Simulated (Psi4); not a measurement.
Run report: C2H2F2 (charge +1), energy and gradient calculation

- system: C2H2F2, charge +1, multiplicity 2
- method: revPBE/aug-cc-pVDZ, UKS (Psi4 1.11)

The geometry is that of the parent species in another charge or spin state. The geometry comes from this level: PBE0-D4/def2-TZVP.

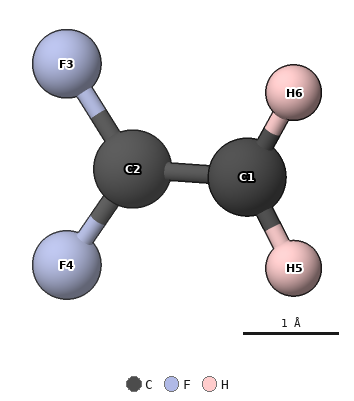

*The structure as given in the input (ball-and-stick view, seen at a tilt; atoms are numbered from 1 in the order of the input).*

Bond lengths as drawn: C–C 1.31 Å, C–F 1.31 Å and C–H 1.08 Å.

## The input (calc.inp)
```
memory 1600 mb

molecule mol {
  1 2
  C
  C 1 1.314656
  F 2 1.313242 1 125.18537
  F 2 1.313249 3 109.62663 1 179.9995
  H 1 1.078669 2 119.68351 3 -179.99828
  H 1 1.078712 5 120.63326 2 -179.99501
  symmetry c1
}

set {
  basis                aug-cc-pVDZ
  reference            uks
  puream               true
  e_convergence        1e-09
  d_convergence        1e-08
  scf_type             pk
  dft_radial_points    99
  dft_spherical_points 590
  maxiter              200
}

result = gradient('revpbe')
```

Launched with:
```bash
psi4 -i calc.inp -o calc.out -n 1
```

## Log
```
Psi4 1.11 release

gradient() will perform analytic gradient computation.

   => Loading Basis Set <=

    Name: AUG-CC-PVDZ
    Role: ORBITAL
    Keyword: BASIS

         ---------------------------------------------------------
                                   SCF
                              UKS Reference
                        1 Threads,   1525 MiB Core
         ---------------------------------------------------------

  ==> Geometry <==

    Molecular point group: c1
    Full point group: C1

    Geometry (in Angstrom), charge = 1, multiplicity = 2:

       Center              X                  Y                   Z               Mass
    ------------   -----------------  -----------------  -----------------  -----------------
         C            0.000001931018     0.000009240828    -1.459183026469    12.000000000000
         C            0.000001931018     0.000009240828    -0.144527026469    12.000000000000
         F            0.000001931018    -1.073293017166     0.612194067164    18.998403162730
         F           -0.000008863416     1.073282483391     0.612247367047    18.998403162730
         H            0.000030063035     0.937128901862    -1.993349247484     1.007825032230
         H            0.000054634253    -0.937150388696    -1.993365958578     1.007825032230

  Running in c1 symmetry.

  Rotational constants: A =      0.37017  B =      0.35082  C =      0.18012 [cm^-1]
  Rotational constants: A =  11097.35379  B =  10517.31033  C =   5399.77457 [MHz]
  Nuclear repulsion =  118.253193135146773

  Charge       = 1
  Multiplicity = 2
  Electrons    = 31
  Nalpha       = 16
  Nbeta        = 15

  ==> Algorithm <==

  SCF Algorithm Type is PK.
  DIIS enabled.
  MOM disabled.
  Fractional occupation disabled.
  Guess Type is SAD.
  Energy threshold   = 1.00e-09
  Density threshold  = 1.00e-08
  Integral threshold = 1.00e-12

  ==> Primary Basis <==

  Basis Set: AUG-CC-PVDZ
    Blend: AUG-CC-PVDZ
    Number of shells: 46
    Number of basis functions: 110
    Number of Cartesian functions: 118
    Spherical Harmonics?: true
    Max angular momentum: 2

  ==> DFT Potential <==

   => LibXC <=

    Version 7.1.2

   => Composite Functional: REVPBE <=

    revPBE GGA Exchange-Correlation Functional

    Deriv               =              1
    GGA                 =           TRUE
    Meta                =          FALSE

    Exchange Hybrid     =          FALSE
    MP2 Hybrid          =          FALSE

   => Exchange Functionals <=

    1.0000   XC_GGA_X_PBE_R

   => Correlation Functionals <=

    1.0000     XC_GGA_C_PBE

   => LibXC Density Thresholds  <==

    XC_GGA_C_PBE:  1.00E-12
    XC_GGA_X_PBE_R:  1.00E-15

   => Molecular Quadrature <=

    Radial Scheme          =       TREUTLER
    Pruning Scheme         =           NONE
    Nuclear Scheme         =       TREUTLER

    Blocking Scheme        =         OCTREE
    BS radius alpha        =              1
    Pruning alpha          =              1
    Radial Points          =             99
    Spherical Points       =            590
    Total Points           =         338724
    Total Blocks           =           2488
    Max Points             =            256
    Max Functions          =            110
    Weights Tolerance      =       1.00E-15

  ==> Integral Setup <==

  Using in-core PK algorithm.
   Calculation information:
      Number of atoms:                   6
      Number of AO shells:              46
      Number of primitives:            114
      Number of atomic orbitals:       118
      Number of basis functions:       110

      Integral cutoff                 1.00e-12
      Number of threads:                 1

  Performing in-core PK
  Using 37277130 doubles for integral storage.
  We computed 584219 shell quartets total.
  Whereas there are 584821 unique shell quartets.

  ==> DiskJK: Disk-Based J/K Matrices <==

    J tasked:                  Yes
    K tasked:                   No
    wK tasked:                  No
    Memory [MiB]:             1117
    Schwarz Cutoff:          1E-12

  Cached 2.7% of DFT collocation blocks in 0.026 [GiB].

  Minimum eigenvalue in the overlap matrix is 8.1265912778E-05.
  Reciprocal condition number of the overlap matrix is 9.4911566476E-06.
    Using symmetric orthogonalization.

  ==> Pre-Iterations <==

  SCF Guess: Superposition of Atomic Densities via on-the-fly atomic UHF (no occupation information).

   -------------------------
    Irrep   Nso     Nmo
   -------------------------
     A        110     110
   -------------------------
    Total     110     110
   -------------------------

  ==> Iterations <==

                        Total Energy        Delta E     RMS |[F,P]|

   @UKS iter SAD:  -276.67284431357069   -2.76673e+02   0.00000e+00
   @UKS iter   1:  -276.47467774919204    1.98167e-01   5.04665e-03 DIIS/ADIIS
   @UKS iter   2:  -276.29843649467011    1.76241e-01   7.01413e-03 DIIS/ADIIS
   @UKS iter   3:  -276.63052426538428   -3.32088e-01   1.72759e-03 DIIS/ADIIS
   @UKS iter   4:  -276.63962936138540   -9.10510e-03   7.47311e-04 DIIS/ADIIS
   @UKS iter   5:  -276.64158556432488   -1.95620e-03   2.66669e-04 DIIS/ADIIS
   @UKS iter   6:  -276.64198402061032   -3.98456e-04   3.92464e-05 DIIS
   @UKS iter   7:  -276.64199441243824   -1.03918e-05   5.34474e-06 DIIS
   @UKS iter   8:  -276.64199465620658   -2.43768e-07   8.08364e-07 DIIS
   @UKS iter   9:  -276.64199466231258   -6.10601e-09   5.98555e-07 DIIS
   @UKS iter  10:  -276.64199466249067   -1.78090e-10   5.96311e-07 DIIS
   @UKS iter  11:  -276.64199466404762   -1.55694e-09   4.15902e-08 DIIS
   @UKS iter  12:  -276.64199466405921   -1.15961e-11   8.04528e-09 DIIS
  Energy and wave function converged.

  ==> Post-Iterations <==

   Electrons on quadrature grid:
      Nalpha   =   15.9999999975 ; deviation = -2.490e-09
      Nbeta    =   14.9999999969 ; deviation = -3.082e-09
      Ntotal   =   30.9999999944 ; deviation = -5.573e-09

   @Spin Contamination Metric:   1.938868584E-03
   @S^2 Expected:                7.500000000E-01
   @S^2 Observed:                7.519388686E-01
   @S   Expected:                5.000000000E-01
   @S   Observed:                5.000000000E-01

    Orbital Energies [Eh]
    ---------------------

    Alpha Occupied:

       1A    -24.639262     2A    -24.639247     3A    -10.412712
       4A    -10.264282     5A     -1.497237     6A     -1.434342
       7A     -1.059514     8A     -0.876398     9A     -0.820722
      10A     -0.771264    11A     -0.770274    12A     -0.692542
      13A     -0.679425    14A     -0.672332    15A     -0.640909
      16A     -0.572510

    Alpha Virtual:

      17A     -0.340204    18A     -0.221534    19A     -0.208442
      20A     -0.168245    21A     -0.136925    22A     -0.129743
      23A     -0.127214    24A     -0.095923    25A     -0.092315
      26A     -0.071540    27A     -0.057173    28A     -0.042641
      29A     -0.040158    30A     -0.021788    31A      0.007457
      32A      0.013109    33A      0.022976    34A      0.046200
      35A      0.046973    36A      0.075857    37A      0.092305
      38A      0.094780    39A      0.129984    40A      0.144814
      41A      0.153127    42A      0.153506    43A      0.183848
      44A      0.184844    45A      0.188401    46A      0.198609
      47A      0.214686    48A      0.240487    49A      0.266850
      50A      0.290617    51A      0.292399    52A      0.325159
      53A      0.341493    54A      0.364241    55A      0.421525
      56A      0.432247    57A      0.523645    58A      0.545421
      59A      0.572414    60A      0.608303    61A      0.645609
      62A      0.722319    63A      0.839514    64A      0.843442
      65A      0.874514    66A      0.932958    67A      0.949262
      68A      0.951911    69A      1.004217    70A      1.012273
      71A      1.015685    72A      1.029773    73A      1.057121
      74A      1.118075    75A      1.143810    76A      1.180853
      77A      1.217757    78A      1.238083    79A      1.265349
      80A      1.325181    81A      1.408112    82A      1.411307
      83A      1.431036    84A      1.460872    85A      1.462589
      86A      1.510992    87A      1.548947    88A      1.613853
      89A      1.718852    90A      1.744130    91A      1.854636
      92A      1.871551    93A      1.951701    94A      2.053294
      95A      2.058758    96A      2.278081    97A      2.567494
      98A      2.580600    99A      2.761909   100A      3.181879
     101A      4.063095   102A      4.082581   103A      4.106178
     104A      4.131859   105A      4.132135   106A      4.149574
     107A      4.164060   108A      4.197637   109A      4.294546
     110A      4.380516

    Beta Occupied:

       1A    -24.636371     2A    -24.636357     3A    -10.409847
       4A    -10.255283     5A     -1.491517     6A     -1.428491
       7A     -1.032552     8A     -0.869003     9A     -0.816396
      10A     -0.761538    11A     -0.751357    12A     -0.686369
      13A     -0.667166    14A     -0.665736    15A     -0.637465

    Beta Virtual:

      16A     -0.514392    17A     -0.294647    18A     -0.213411
      19A     -0.203947    20A     -0.162759    21A     -0.135729
      22A     -0.122942    23A     -0.119859    24A     -0.091072
      25A     -0.080546    26A     -0.064597    27A     -0.056212
      28A     -0.040306    29A     -0.034485    30A     -0.021040
      31A      0.010765    32A      0.014658    33A      0.024083
      34A      0.050035    35A      0.056566    36A      0.079881
      37A      0.094048    38A      0.095914    39A      0.132426
      40A      0.154183    41A      0.155651    42A      0.156873
      43A      0.188105    44A      0.197509    45A      0.197711
      46A      0.213292    47A      0.223012    48A      0.244605
      49A      0.269775    50A      0.296272    51A      0.303693
      52A      0.327866    53A      0.359754    54A      0.369103
      55A      0.422958    56A      0.441633    57A      0.548877
      58A      0.552805    59A      0.575078    60A      0.609746
      61A      0.656694    62A      0.727213    63A      0.845002
      64A      0.868662    65A      0.879751    66A      0.939938
      67A      0.950322    68A      0.957106    69A      1.007257
      70A      1.019997    71A      1.030139    72A      1.045074
      73A      1.076059    74A      1.127085    75A      1.145769
      76A      1.181886    77A      1.225265    78A      1.253108
      79A      1.275690    80A      1.329146    81A      1.416286
      82A      1.430410    83A      1.446897    84A      1.476294
      85A      1.479645    86A      1.528058    87A      1.550332
      88A      1.615929    89A      1.746106    90A      1.752544
      91A      1.875567    92A      1.876760    93A      1.965218
      94A      2.058305    95A      2.062751    96A      2.287901
      97A      2.578268    98A      2.587158    99A      2.765583
     100A      3.189076   101A      4.070618   102A      4.091059
     103A      4.114727   104A      4.136927   105A      4.140584
     106A      4.151536   107A      4.172198   108A      4.202895
     109A      4.295971   110A      4.387948

    Final Occupation by Irrep:
              A
    DOCC [    15 ]
    SOCC [     1 ]
    NA   [    16 ]
    NB   [    15 ]

  @UKS Final Energy:  -276.64199466405921

   => Energetics <=

    Nuclear Repulsion Energy =            118.2531931351467733
    One-Electron Energy =                -606.5259871690135469
    Two-Electron Energy =                 243.6693489241724535
    DFT Exchange-Correlation Energy =     -32.0385495543649128
    Empirical Dispersion Energy =           0.0000000000000000
    VV10 Nonlocal Energy =                  0.0000000000000000
    Total Energy =                       -276.6419946640592116

  UHF NO Occupations:
  HONO-2 :   14  A 1.9998655
  HONO-1 :   15  A 1.9993800
  HONO-0 :   16  A 1.0000000
  LUNO+0 :   17  A 0.0006200
  LUNO+1 :   18  A 0.0001345
  LUNO+2 :   19  A 0.0000891
  LUNO+3 :   20  A 0.0000817

Computation Completed

Properties will be evaluated at   0.000000,   0.000000,   0.000000 [a0]

Properties computed using the SCF density matrix

 Multipole Moments:

 ------------------------------------------------------------------------------------
     Multipole            Electronic (a.u.)      Nuclear  (a.u.)        Total (a.u.)
 ------------------------------------------------------------------------------------

 L = 1.  Multiply by 2.5417464519 to convert [e a0] to [Debye]
 Dipole X            :         -0.0000604            0.0000859            0.0000256
 Dipole Y            :          0.0000059           -0.0000102           -0.0000043
 Dipole Z            :          3.2046291           -4.8925059           -1.6878768
 Magnitude           :                                                    1.6878768

 ------------------------------------------------------------------------------------

	total time  =         28 seconds =       0.47 minutes

         ------------------------------------------------------------
                                   SCF GRAD
         ------------------------------------------------------------

  ==> Geometry <==

    Molecular point group: c1
    Full point group: C1

    Geometry (in Angstrom), charge = 1, multiplicity = 2:

       Center              X                  Y                   Z               Mass
    ------------   -----------------  -----------------  -----------------  -----------------
         C            0.000001931018     0.000009240828    -1.459183026469    12.000000000000
         C            0.000001931018     0.000009240828    -0.144527026469    12.000000000000
         F            0.000001931018    -1.073293017166     0.612194067164    18.998403162730
         F           -0.000008863416     1.073282483391     0.612247367047    18.998403162730
         H            0.000030063035     0.937128901862    -1.993349247484     1.007825032230
         H            0.000054634253    -0.937150388696    -1.993365958578     1.007825032230

  Nuclear repulsion =  118.253193135146773

  ==> Basis Set <==

  Basis Set: AUG-CC-PVDZ
    Blend: AUG-CC-PVDZ
    Number of shells: 46
    Number of basis functions: 110
    Number of Cartesian functions: 118
    Spherical Harmonics?: true
    Max angular momentum: 2

  ==> DirectJKGrad: Integral-Direct SCF Gradients <==

    Gradient:                    1
    J tasked:                  Yes
    K tasked:                   No
    wK tasked:                  No
    Integrals threads:           1
    Schwarz Cutoff:          1E-12

  ==> DFT Potential <==

   => LibXC <=

    Version 7.1.2

   => Composite Functional: REVPBE <=

    revPBE GGA Exchange-Correlation Functional

    Deriv               =              1
    GGA                 =           TRUE
    Meta                =          FALSE

    Exchange Hybrid     =          FALSE
    MP2 Hybrid          =          FALSE

   => Exchange Functionals <=

    1.0000   XC_GGA_X_PBE_R

   => Correlation Functionals <=

    1.0000     XC_GGA_C_PBE

   => LibXC Density Thresholds  <==

    XC_GGA_C_PBE:  1.00E-12
    XC_GGA_X_PBE_R:  1.00E-15

   => Molecular Quadrature <=

    Radial Scheme          =       TREUTLER
    Pruning Scheme         =           NONE
    Nuclear Scheme         =       TREUTLER

    Blocking Scheme        =         OCTREE
    BS radius alpha        =              1
    Pruning alpha          =              1
    Radial Points          =             99
    Spherical Points       =            590
    Total Points           =         338724
    Total Blocks           =           2488
    Max Points             =            256
    Max Functions          =            110
    Weights Tolerance      =       1.00E-15

  -Total Gradient:
     Atom            X                  Y                   Z
    ------   -----------------  -----------------  -----------------
       1       -0.000004682537     0.000022825719     0.090897321223
       2        0.000002601434     0.000000882154    -0.145054557931
       3       -0.000000362545    -0.007108278928     0.018274305510
       4       -0.000000326027     0.007112118681     0.018282555037
       5        0.000001488725    -0.012673205548     0.008801710987
       6        0.000001281255     0.012645779059     0.008784843020

	total time  =         10 seconds =       0.17 minutes

    Psi4 run time: 0:00:38.57
```

## Summary

- outcome: converged
- total energy: −276.641995 hartree
- basis functions: 110
- largest force: 7.459 eV/Å
- ⟨S²⟩: 0.752
- hardware: 1 thread of Intel Xeon (Sapphire Rapids), 16 GiB of memory available, shared host
- wall time: 40 s
- peak memory: 0.55 GiB
